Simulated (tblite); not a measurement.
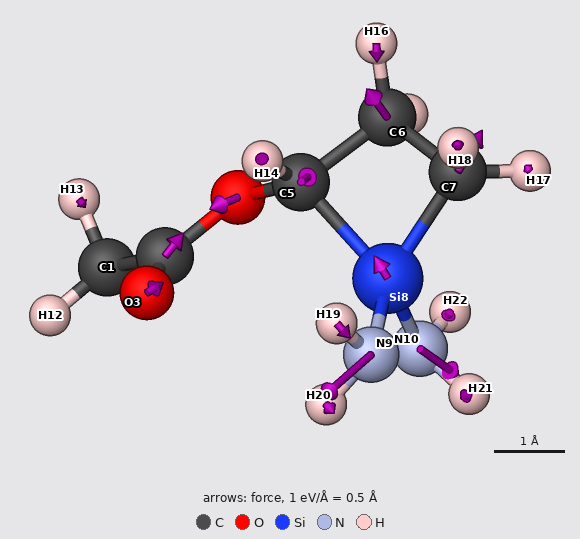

Starting geometry of C₅H₁₂N₂O₂Si with the computed forces as purple arrows. The picture is a ball-and-stick view, seen at a tilt.

Level of theory: tblite 0.8.0, GFN2-xTB geometry optimisation, gas phase. 

What follows when this structure is relaxed?

It isn't relaxed: the largest force vector, on an N atom, is 2.99 eV/Å. The final displacements have little in common with the starting forces (cosine between the two patterns 0.18). Over 125 geometry steps the energy falls by 16.9 kcal/mol. The atom that moves furthest after the best rigid fit is an O atom (0.82 Å). Largest moves by element: O 0.82 Å, H 0.72 Å, N 0.39 Å, C 0.33 Å, Si 0.16 Å. Near-neighbour distances that change, for instance: C–Si 1.843 → 1.924 Å, N–Si 1.660 → 1.720 Å, C–Si 1.884 → 1.927 Å, C–C 1.570 → 1.531 Å. Among the angles between lasting bonds that change: Si–N–H 108.4° → 117.9°, Si–N–H 111.2° → 119.4°, Si–N–H 110.3° → 117.2°. Among other motions, torsion angles change about C–C by about 30°, C–O by about 25°. Cost: 1 s on 1 thread of Arm Neoverse V2, on a shared host.
